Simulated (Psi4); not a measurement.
# CH3F3Si (methyltrifluorosilane) at M06-2X/6-31G(d) (spherical functions)

What is the energy change on altering one bond length of CH3F3Si (methyltrifluorosilane) at M06-2X/6-31G* (spherical functions)? 

The results are computed with Psi4 1.11.

1 further run of the same task is left out (set aside as unsound or not needed).

## 1. The structure to begin with

The species is CH3F3Si (8 atoms), meant as a singlet with charge 0. SMILES: `C[Si](F)(F)F`. Geometry: relaxed at PBE0-D4/def2-TZVP.

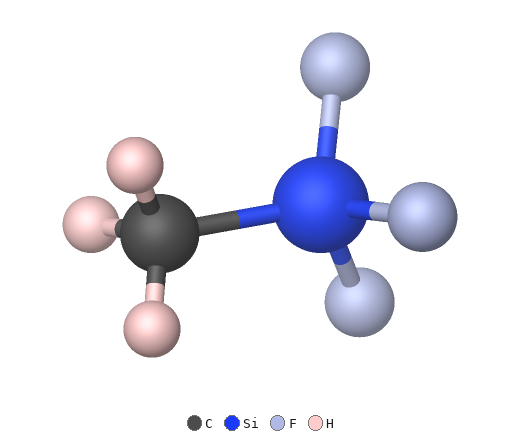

Viewed from a chosen angle; carbon dark grey, silicon blue, fluorine light blue, hydrogen pink.

## 2. A single-point energy at M06-2X/6-31G(d) (spherical functions)

File job.in:

```
memory 1.6 GB

molecule system {
  0 1
  C
  Si 1 r2
  F 2 r3 1 a3
  F 2 r4 3 a4 1 d4
  F 2 r5 3 a5 4 d5
  H 1 r6 2 a6 5 d6
  H 1 r7 6 a7 2 d7
  H 1 r8 7 a8 6 d8

  r2 = 1.827746
  r3 = 1.578835
  a3 = 111.75967
  r4 = 1.578877
  a4 = 107.09199
  d4 = -122.69471
  r5 = 1.578799
  a5 = 107.09501
  d5 = -114.60457
  r6 = 1.091836
  a6 = 110.50576
  d6 = 179.89983
  r7 = 1.091818
  a7 = 108.41558
  d7 = -121.23316
  r8 = 1.091775
  a8 = 108.42554
  d8 = 117.51919
  symmetry c1
  no_reorient
  no_com
}

set basis 6-31G*
set reference rks
set puream true
set e_convergence 1e-09
set d_convergence 1e-08
set scf_type pk
set dft_radial_points 99
set dft_spherical_points 590

energy("m06-2x")
```

The run is started by

```bash
$ psi4 -i job.in -o job.out -n 1
```

job.out:

```text
[...]
  Running in c1 symmetry.
[...]
  Nuclear repulsion =  263.834405168248509
[...]
  Multiplicity = 1
[...]
  Nalpha       = 25
  Nbeta        = 25
[...]
    Number of basis functions: 80
[...]
   @RKS iter   1:  -628.81205659089994   -6.23334e-01   7.86966e-03 DIIS/ADIIS
[...]
   @RKS iter  11:  -628.97481563267638   -2.27374e-13   1.12284e-09 DIIS
[...]
    Orbital Energies [Eh]
    ---------------------
    Doubly Occupied:
       1A    -67.115173     2A    -25.256164     3A    -25.256149
       4A    -25.256126     5A    -10.545610     6A     -5.646645
       7A     -3.956991     8A     -3.956990     9A     -3.953956
      10A     -1.360568    11A     -1.331715    12A     -1.331692
      13A     -0.821203    14A     -0.668244    15A     -0.600331
      16A     -0.600325    17A     -0.573713    18A     -0.546646
      19A     -0.546641    20A     -0.525815    21A     -0.525802
      22A     -0.504357    23A     -0.488030    24A     -0.488003
      25A     -0.425613
[...]
  @RKS Final Energy:  -628.97481563267638
   => Energetics <=
    Nuclear Repulsion Energy =            263.8344051682485087
    One-Electron Energy =               -1397.8655257231901032
    Two-Electron Energy =                 533.2221687417986686
    DFT Exchange-Correlation Energy =     -28.1658638195336195
    Empirical Dispersion Energy =           0.0000000000000000
    VV10 Nonlocal Energy =                  0.0000000000000000
    Total Energy =                       -628.9748156326763819
[...]
 Multipole Moments:
 ------------------------------------------------------------------------------------
     Multipole            Electronic (a.u.)      Nuclear  (a.u.)        Total (a.u.)
 ------------------------------------------------------------------------------------
 L = 1.  Multiply by 2.5417464519 to convert [e a0] to [Debye]
 Dipole X            :          0.0000583           -0.0002503           -0.0001920
 Dipole Y            :          0.0001922           -0.0002747           -0.0000825
 Dipole Z            :          6.9616846           -7.8720238           -0.9103392
 Magnitude           :                                                    0.9103393
[...]
```

Run time: 35 s. Hardware: 1 thread of Intel Xeon at 2.70GHz, shared host; peak memory 1 GiB.

## 3. The distorted shape: energy and forces at M06-2X/6-31G(d) (spherical functions)

File input.in:

```
memory 1.6 GB

molecule {
  C     -1.821778     0.368259     0.015521
  Si    -0.313678     0.692459    -0.964879
  F      1.973400    -0.547200     0.179200
  F     -0.447078     0.147959    -2.440879
  F     -0.002478     2.236959    -1.066279
  H     -2.018678    -0.704241     0.071021
  H     -1.706778     0.750859     1.031621
  H     -2.686278     0.854659    -0.440579
  symmetry c1
}

set {
  puream               true
  e_convergence        1e-09
  d_convergence        1e-08
  scf_type             pk
  dft_radial_points    99
  dft_spherical_points 590
}

E, wfn = gradient('m06-2x/6-31G*', return_wfn=True)
oeprop(wfn, 'MAYER_INDICES', 'DIPOLE', 'LOWDIN_CHARGES', title='M06-2X')
print_variables()
```

The run is started by

```bash
$ psi4 -n 1 input.in input.out
```

input.out, cut to the lines that bear on the results:

```text
[...]
  Running in c1 symmetry.
[...]
  Nuclear repulsion =  231.088403406330514
[...]
  Multiplicity = 1
[...]
  Nalpha       = 25
  Nbeta        = 25
[...]
    Number of basis functions: 80
[...]
   @RKS iter   1:  -628.47362086406997   -7.57395e-01   9.68679e-03 DIIS/ADIIS
[...]
   @RKS iter  15:  -628.75379709552010    1.25056e-12   1.92281e-09 DIIS
[...]
  @RKS Final Energy:  -628.75379709552010
   => Energetics <=
    Nuclear Repulsion Energy =            231.0884034063305137
    One-Electron Energy =               -1331.8646573707403604
    Two-Electron Energy =                 500.1012982798747544
    DFT Exchange-Correlation Energy =     -28.0788414109851381
    Empirical Dispersion Energy =           0.0000000000000000
    VV10 Nonlocal Energy =                  0.0000000000000000
    Total Energy =                       -628.7537970955200990
[...]
  -Total Gradient:
     Atom            X                  Y                   Z
    ------   -----------------  -----------------  -----------------
       1       -0.002154163686     0.009297599230    -0.013419544881
       2       -0.035942428595     0.015617924332    -0.011992614357
       3        0.057520467835    -0.030893434487     0.028340541974
       4       -0.007911890131     0.004734017256    -0.003129887937
       5       -0.008209327722     0.003335749485    -0.004015232866
       6       -0.000616536447     0.000416695401    -0.000175422241
       7       -0.000642104867     0.000182450100    -0.000344264803
       8       -0.002117008249    -0.002810855503     0.004940006752
[...]
 Multipole Moments:
 ------------------------------------------------------------------------------------
     Multipole            Electronic (a.u.)      Nuclear  (a.u.)        Total (a.u.)
 ------------------------------------------------------------------------------------
 L = 1.  Multiply by 2.5417464519 to convert [e a0] to [Debye]
 Dipole X            :          4.9783127           -7.4548303           -2.4765177
 Dipole Y            :          1.5203603           -0.8760752            0.6442851
 Dipole Z            :         -3.9204320            3.7427778           -0.1776543
 Magnitude           :                                                    2.5651129
[...]
```

It took 46 s on 1 thread of Intel Xeon at 2.70GHz, shared host; peak memory 0.94 GiB.

## 4. Summary of results

At M06-2X/6-31G* (spherical functions):

| quantity | value |
| --- | --- |
| first shape: total energy | -628.97482 Eh |
| first shape: dipole moment | 2.31 D |
| first shape: HOMO energy | -11.58 eV |
| first shape: LUMO energy | 2.56 eV |
| first shape: HOMO–LUMO gap | 14.14 eV |
| distorted shape: total energy | -628.75380 Eh |
| distorted shape: dipole moment | 6.52 D |
| distorted shape: HOMO energy | -9.10 eV |
| distorted shape: LUMO energy | -2.71 eV |
| distorted shape: HOMO–LUMO gap | 6.39 eV |
| distorted shape: largest force on an atom | 3.660 eV/Å |
| energy change with the Si2–F3 bond stretched from 1.579 to 2.842 Å | 6.014 eV |

With the Si2–F3 bond stretched from 1.579 to 2.842 Å the energy rises by 6.01 eV (139 kcal/mol). The first shape isn't relaxed at this level, so the change isn't measured from a minimum. A restricted reference can't describe the breaking bond well at this length.
